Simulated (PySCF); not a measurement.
**C₅H₇FOSi: density, localisation and related maps**

Input

```
{"job": {"kind": "nmr", "xc": "PBE0", "basis": "pcSseg-1"}, "charge": 0, "multiplicity": 1}
C      1.946659     1.449036     1.715864
C      0.874669     1.163738     1.249295
Si    -0.750440     0.658564     0.528968
C     -0.926859     1.642223    -1.120771
O     -1.022914     1.130823    -2.206418
C     -0.707393    -1.215680     0.090751
C      0.486145    -1.625334    -0.758011
F     -0.686888    -1.943083     1.282115
H      2.881890     1.706589     2.124028
H     -1.862320     0.991219     1.422591
H     -0.930860     2.750232    -1.041058
H     -1.635741    -1.526076    -0.405931
H      1.416171    -1.359919    -0.259529
H      0.436163    -1.113855    -1.715346
H      0.477305    -2.700489    -0.928460
```

Launched as:

```sh
OMP_NUM_THREADS=1 python probes_run.py task.json out
```

Geometry: GFN2-xTB.

The calculation used PBE0/pcSseg-1, SCF density, gas phase, non-relativistic (PySCF 2.14.0).

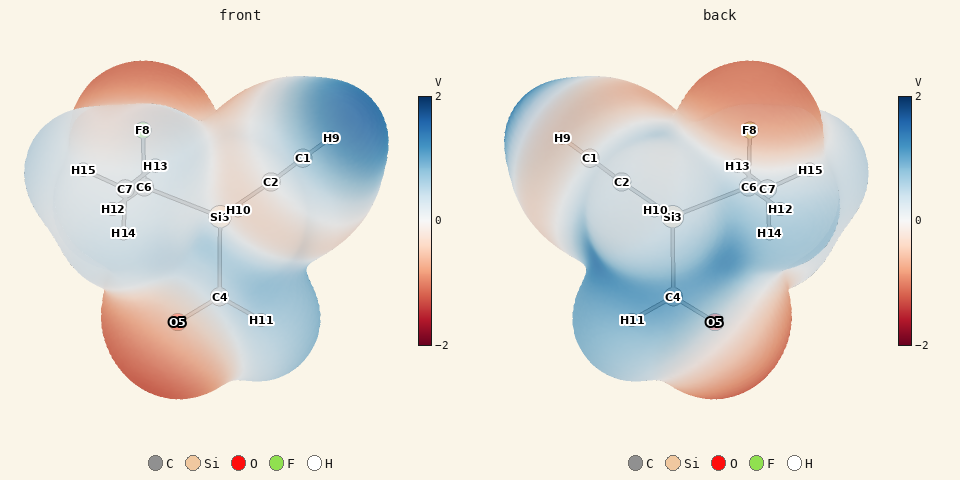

Figure 1. The molecular electrostatic potential painted on the density surface at 0.001 e/bohr³, seen from the front and from behind; red is negative and blue positive.

> Where is the surface potential most negative and most positive?

The most negative region (about −1.2 V) lies over O5, the most positive (about +1.5 V) over H9. O5 is a likely acceptor of a hydrogen bond.

> How polar is the molecule by this calculation?

Its dipole moment is 1.72 D.

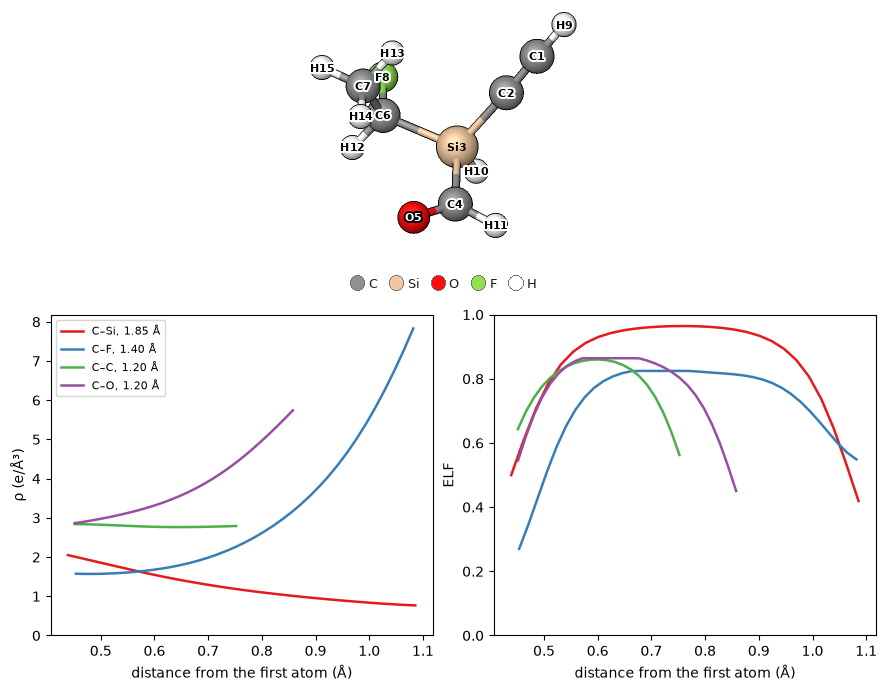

Figure 2. Electron density and ELF along straight lines between neighbouring atoms. The curves leave out the atomic cores. The structure is drawn too.

> Compare the contacts.

C–Si (1.85 Å): ρ at the midpoint is about 0.92 e/Å³; the ELF peaks at about 0.95 between the atoms, as expected for a shared electron pair.
C–F (1.40 Å): ρ is about 2 e/Å³ halfway, with its minimum of 1.6 e/Å³ about 0.5 Å from C; the ELF peaks at about 0.80 between the atoms (a shared but strongly polarised pair).
C–C (1.20 Å): the density is about 2.8 e/Å³ at the midpoint; the ELF peaks at about 0.85 between the atoms; a multiple bond.
C–O (1.20 Å): the density is about 3.3 e/Å³ at the midpoint; the ELF peaks at about 0.85 between the atoms (a multiple bond).

Run time: the PBE0/pcSseg-1 NMR shielding run behind this (15 atoms in its input) took 46 s of wall time on one thread of Arm Neoverse V1, with a peak memory of 0.81 GiB. The host was shared, so the time is rough.
